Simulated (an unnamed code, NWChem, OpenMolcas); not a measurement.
A small benchmark: dipole moment

8 molecules with oxygen; the dipole moment in D, computed less measured. Shapes, held fixed at every level: PBE0-D4/def2-TZVP. No vibrational averaging. Dipoles are compared by magnitude; molecules under 1 D, whose direction can flip, are left out. Programs: unnamed code, NWChem 7.3.0, OpenMolcas 26.06. A level may come from different programs for different species; with the same settings they agree closely. Measured values: NIST CCCBDB.

Levels: A = HF/3-21G; B = HF/def2-SVP; C = r2SCAN-D4/def2-TZVPP; D = B3LYP/6-31G* (Cartesian functions).

```tsv
molecule	measured	A	B	C	D
H2O (SMILES O)	1.85	+0.58	+0.28	+0.08	+0.22
H2CO (formaldehyde)	2.33	+0.26	+0.40	-0.10	-0.19
CHFO (formyl fluoride)	2.02	+0.43	+0.44	+0.02	-0.05
C2H2O (SMILES C=C=O)	1.42	+0.31	+0.26	-0.01	-0.01
C2H4O (oxirane)	1.89	+0.72	+0.47	-0.11	+0.01
C3H3NO (SMILES c1cocn1)	1.50	+0.10	+0.02	+0.07	+0.05
C3H6O (acetone)	2.88	+0.24	+0.40	+0.09	-0.09
C3H6O (propylene oxide)	2.01	+0.57	+0.37	-0.16	-0.08
```

Q: Sum up the errors.

A: 
```json
{"level": "HF/3-21G", "kind": "Hartree–Fock", "mean error": "+0.401", "mean absolute error": "0.401", "worst case": "C2H4O"}
{"level": "HF/def2-SVP", "kind": "Hartree–Fock", "mean error": "+0.330", "mean absolute error": "0.330", "worst case": "C2H4O"}
{"level": "r2SCAN-D4/def2-TZVPP", "kind": "meta-GGA", "mean error": "-0.015", "mean absolute error": "0.080", "worst case": "C3H6O (propylene oxide)"}
{"level": "B3LYP/6-31G* (Cartesian functions)", "kind": "global hybrid", "mean error": "-0.017", "mean absolute error": "0.087", "worst case": "H2O"}
```

On this set r2SCAN-D4/def2-TZVPP has the smallest mean absolute error and HF/3-21G the largest. HF/3-21G is too high in 8 of 8; HF/def2-SVP is too high in 8 of 8. The smallest two are near a tie. The set is small.

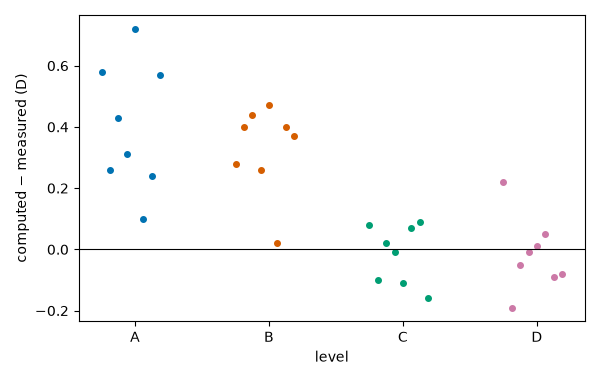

Errors of each level, one point a molecule.

Wall time of the runs: r2SCAN-D4/def2-TZVPP single point in the unnamed code (8 runs, 3 to 10 atoms), 0.45 to 8.5 s each on 2 to 4 threads; PBE0-D4/def2-TZVP vibrational analysis in the unnamed code (8 runs, 3 to 10 atoms), 0.8 s to 3.2 min each on 2 to 4 threads. They ran on various AMD EPYC, Arm Neoverse and Intel Xeon processors (where recorded). Each time covers all that its run computed. Some hosts were shared, and the unnamed code was a development build.
